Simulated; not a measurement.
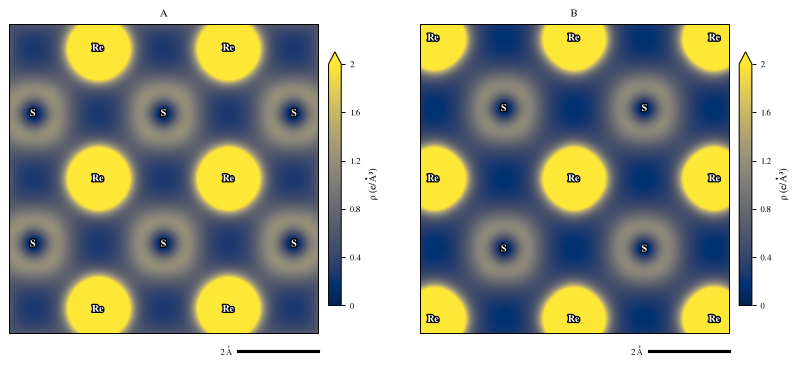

ReS. The valence electron density of two cells that differ in size, on the (110) plane of each (indices in the axes of the calculation cell), at one length scale and on one colour scale: B has 15.3 Å³ an atom and A 12.3.

Space group Fm-3m; started from the rock salt prototype, which need not be the ambient phase; computed without spin polarisation.

Computed with an electronic-structure code, DFT r2SCAN, scalar-relativistic, plane waves, PAW.

Core electrons are frozen (PAW), and the valence fields are smoothed inside the atomic spheres.

The larger cell:

```xyz
2
Lattice="0.0000 2.4842 2.4842 2.4842 0.0000 2.4842 2.4842 2.4842 0.0000" Properties=species:S:1:pos:R:3 pbc="T T T"
Re    0.0000    0.0000    0.0000
S     2.4842    2.4842    2.4842
```

The smaller cell: a = 3.261 Å, b = 3.261 Å, c = 3.261 Å, α = 60.00°, β = 60.00°, γ = 60.00°.

Q: What changes from the larger cell to the smaller?

A: From the larger cell to the smaller, the shortest Re–S contact goes from 2.48 to 2.31 Å, and the density at its midpoint from 0.51 to 0.71 e/Å³; the pressure goes from −8 to 59 GPa.

Of two timed runs behind this (r2SCAN single point; inputs of 2 atoms), the shorter took 5.8 s of wall time and the longer 8.1 s, on one thread of virtual AMD Turin (Zen 5). Launch command: `dft run input.yaml --threads 1 --pin off --max-ram 2560MiB --backend cpu --events-out ev --progress --plain --runs-dir out`. The hosts were shared, and the program was a development build.
